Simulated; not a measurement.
| atom | x (Å) | y (Å) | z (Å) |
| --- | --- | --- | --- |
| C | 0.0192 | 2.0717 | -1.2582 |
| O | 0.0725 | 1.6104 | 0.0564 |
| Cd | 0.0192 | -0.2932 | 0.5836 |
| C | -0.0253 | -2.2558 | 1.2891 |
| H | 0.8513 | 1.7098 | -1.8825 |
| H | 0.0787 | 3.1681 | -1.2546 |
| H | -0.9153 | 1.8050 | -1.7765 |
| H | 0.9201 | -2.4976 | 1.7755 |
| H | -0.1839 | -2.9446 | 0.4590 |
| H | -0.8365 | -2.3737 | 2.0081 |

Geometry: PBE0-D4/def2-TZVP; core potentials replace the inner electrons of Cd.

Theory: RKS PBE0-D4/def2-TZVPP.

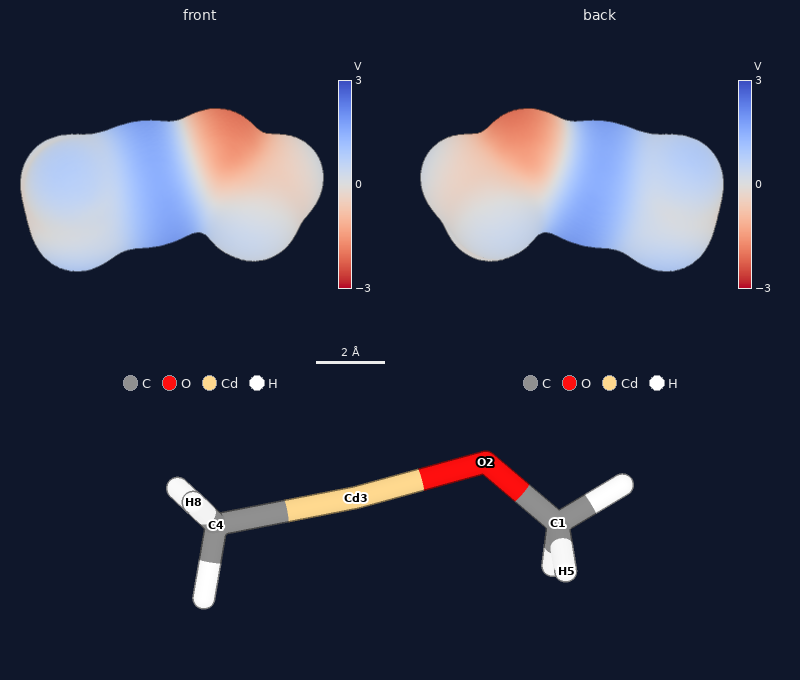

C2H6CdO (SMILES C[O][Cd][CH3]). The molecular electrostatic potential painted on the density surface at 0.002 e/bohr³, seen from the front and from behind; red is negative and blue positive. The bare structure is drawn below in the same view.

> Where is the surface potential most negative and most positive?

The most negative region (about −2.0 V) lies over O2, the most positive (about +1.7 V) over Cd3. O2 is a likely acceptor of a hydrogen bond.

Cost: the PBE0-D4/def2-TZVPP single point behind this (10 atoms in its input) took 2.1 s (wall time) on 4 threads of Arm Neoverse V2. Command: `dft run in.yaml --threads 4 --pin off --events-out ev --progress --plain --max-ram 10444MiB`. The host was shared, so the time is rough. The program was a development build.
